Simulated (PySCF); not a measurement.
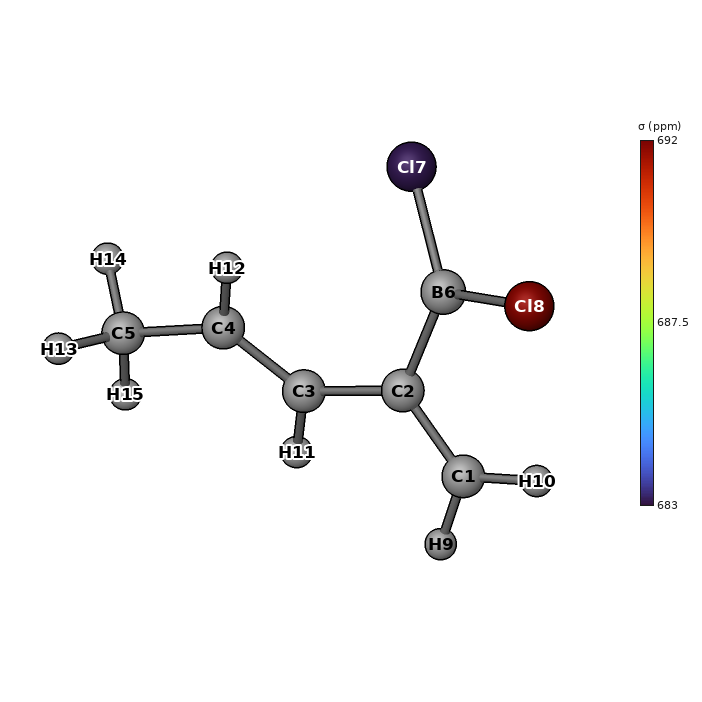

Atoms are coloured by their isotropic NMR shieldings (Cl only, the others grey). The geometry was computed by an optimisation with GFN2-xTB. No frequency run is at hand to confirm it as a minimum. Method: GIAO PBE0/pcSseg-1 NMR shielding, non-relativistic, gas phase (PySCF 2.14.0).

Give the isotropic NMR shieldings of the Cl atoms atom by atom.

```json
{"atom": "Cl7", "σ (ppm)": "683.1"}
{"atom": "Cl8", "σ (ppm)": "691.9"}
```

The geometry is semi-empirical. Around B such bond lengths and angles can be off by a tenth of an ångström or more and by several degrees, and values that hang on the shape move with them.

Timing: the PBE0/pcSseg-1 NMR shielding run behind this (15 atoms in its input) took 40 s on one thread of Intel Xeon Platinum 8488C, with a peak memory of 0.82 GiB. The host was shared with other jobs.
